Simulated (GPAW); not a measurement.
# Where the electrons go in CsGeBr₃

CsGeBr₃ (space group Pm3̄m, No. 221), a = 5.575 Å. Plotted is the density by PBE in GPAW (a 450 eV cutoff and 4 × 4 × 4 k-points) minus the superposed densities of free spherical atoms, in a plane that holds the shortest Br–Ge distance. The geometry is the one relaxed with PBE. Red marks more electrons than in the free atoms, blue fewer; grey discs hide the 0.65 Å about each nucleus in or near the plane.

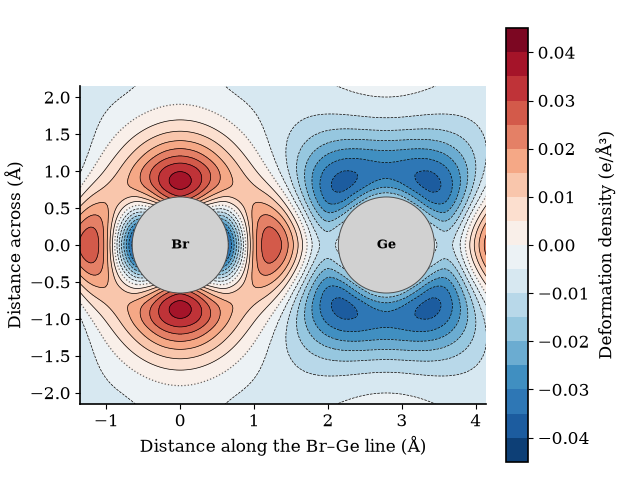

Br and Ge are 2.79 Å apart, and the deformation density between them is highest about halfway, at 0.031 e/Å³. Summed over the region nearest to each atom, the charges are Br −0.16 e, Cs +0.17 e and Ge +0.32 e (positive: electrons lost). In the whole cell, more than half an ångström from the nuclei, the deformation density runs from −0.047 to 0.041 e/Å³. The run says nothing on whether this crystal structure is the stable one.

Values given without a source come from calculations.

Run time: 6.3 s on 4 MPI ranks of Arm Neoverse V2, shared host (GPAW, SCF and density, PBE, CsGeBr3, 5 atoms, k-mesh 4×4×4, cutoff 450 eV).
